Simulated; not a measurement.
# C2H6BBrSi (SMILES C[Si]1(Br)BC1): what the fields show

Input file:

```
crystal:
  periodic: [false, false, false]
  atoms:
    - { symbol: C, position_ang: [-1.288, -1.1427, -0.0268] }
    - { symbol: Si, position_ang: [0.4278, -0.5485, 0.1932] }
    - { symbol: Br, position_ang: [1.5373, -1.3378, 1.9568] }
    - { symbol: B, position_ang: [0.4501, 1.4976, 0.4088] }
    - { symbol: C, position_ang: [1.0987, 0.7706, -0.8109] }
    - { symbol: H, position_ang: [-1.961, -0.6833, 0.7859] }
    - { symbol: H, position_ang: [-1.3528, -2.204, -0.028] }
    - { symbol: H, position_ang: [-1.6804, -0.7017, -1.0152] }
    - { symbol: H, position_ang: [0.0537, 2.4764, 1.0395] }
    - { symbol: H, position_ang: [0.5888, 0.9406, -1.7415] }
    - { symbol: H, position_ang: [2.1911, 0.8758, -0.7412] }
basis:
  gaussian:
    orbitals: "6-31G*"
hamiltonian:
  xc: pbe0
output:
  orbitals: {}
```

Run with:

```sh
python
```

Level of theory: SCF PBE0, Gaussian basis.

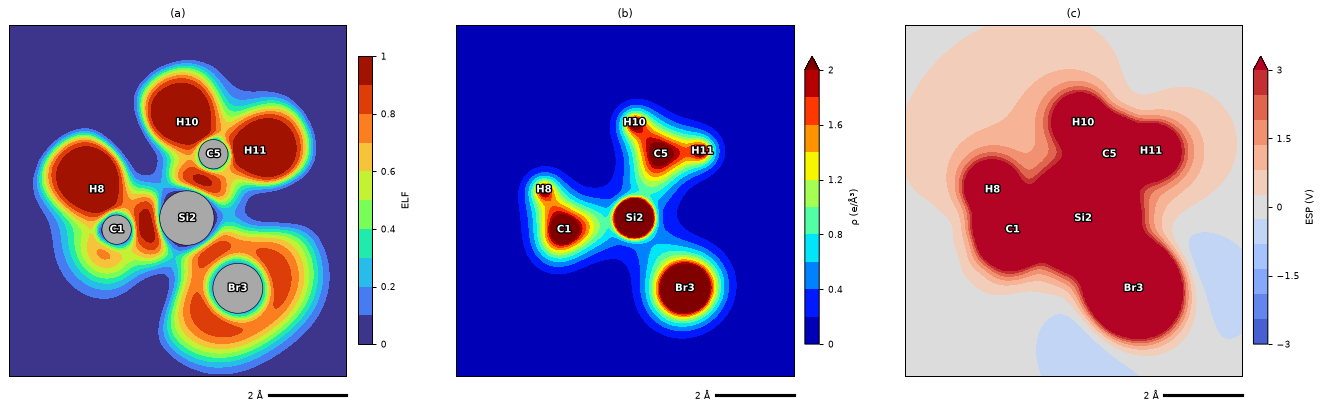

Figure 1. (a) ELF; (b) electron density; (c) electrostatic potential on the plane of atoms C1, Si2 and Br3. Grey discs cover the atomic cores in the ELF map.

**Read the bonding off the picture.**

Atoms in the plane: C, Si, Br and H. C–Si (1.79 Å): ρ is about 0.99 e/Å³ halfway; the ELF peaks at about 0.90 between the atoms: a covalent bond. Si–Br (2.23 Å): the density is about 0.74 e/Å³ at the midpoint; the ELF peaks at about 0.85 between the atoms; a polar covalent bond. C–H (1.07 Å): ρ at the midpoint is about 1.9 e/Å³; the ELF climbs to about 1 towards the hydrogen, as it does in any bond to H (a covalent bond by its length). C–Si (1.83 Å): ρ at the midpoint is about 1 e/Å³; the ELF peaks at about 0.95 between the atoms (localised, covalent bonding). The ELF also peaks beside Br3, away from the bonds: lone-pair regions. In this plane, outside the dense part of the molecule, the potential is most negative (−0.6 V) near Br3.

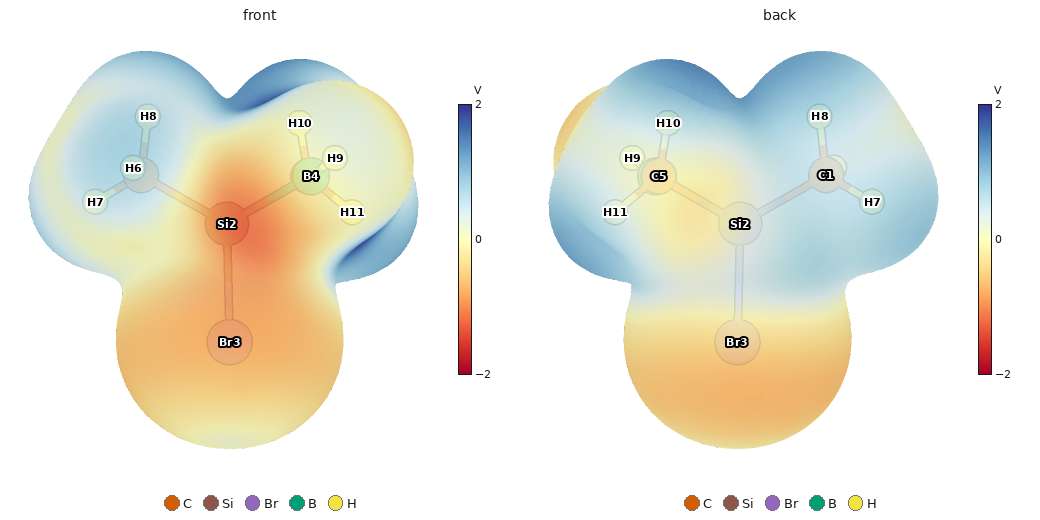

Figure 2. The electrostatic potential painted on the density surface at 0.002 e/bohr³, seen from the front and from behind; red is negative and blue positive.

**Where is the surface potential most negative and most positive?**

The most negative region (about −1.1 V) lies over H9, the most positive (about +1.7 V) over B4.

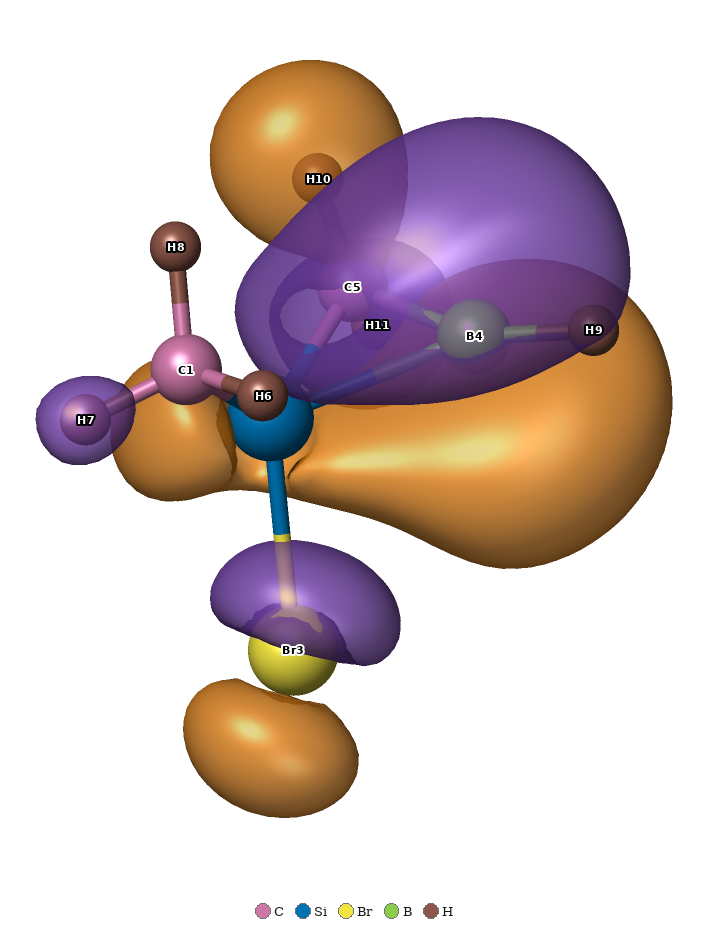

Figure 3. The LUMO at ±0.06 Å⁻³ᐟ² (orange and purple are the two phases), seen at an oblique angle.

**Where does this orbital lie, and at what energy?**

It lies mainly on B4 (about 55 %), Si2 (about 10 %), C5 (about 10 %) and Br3 (about 5 %). Its energy is −1.53 eV.

Time and hardware: the run behind this (11 atoms in its input) took 6.3 s on one thread of AMD EPYC 7R43 (Zen 3). The host was shared, so the time is rough. The program was a development build.
